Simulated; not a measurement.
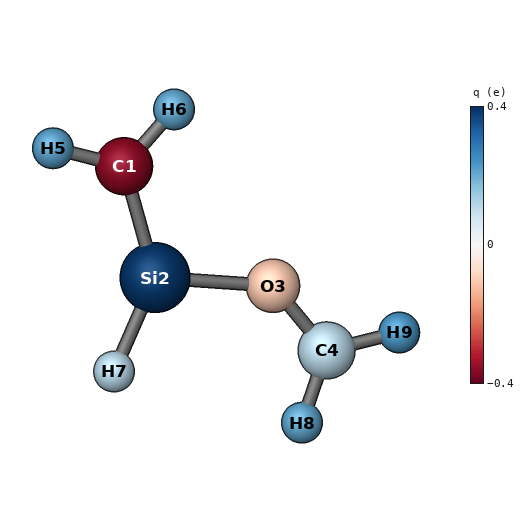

Atoms are coloured by their Mulliken charges. The species has charge +1 and is a spin singlet. The geometry was computed by an optimisation with PBE0-D4/def2-TZVP. No frequency run is at hand to confirm it as a minimum. Properties computed with RKS PBE0-D4/def2-TZVP.

Q: Which atom carries the highest charge (most positive or least negative)?

A: Si2 (0.39 e).

Q: And the lowest?

A: C1 (−0.36 e).

List the Mulliken charges.

| atom | value (e) |
| --- | --- |
| C1 | −0.36 |
| Si2 | 0.39 |
| O3 | −0.11 |
| C4 | 0.11 |
| H5 | 0.22 |
| H6 | 0.21 |
| H7 | 0.11 |
| H8 | 0.21 |
| H9 | 0.23 |

Mulliken values depend strongly on the basis set and can even reverse the polarity of a bond.

Time and hardware: the PBE0-D4/def2-TZVP run behind this (9 atoms in its input) took 12 s on 2 threads of AMD EPYC 9R45. The host was shared, and the program was a development build.
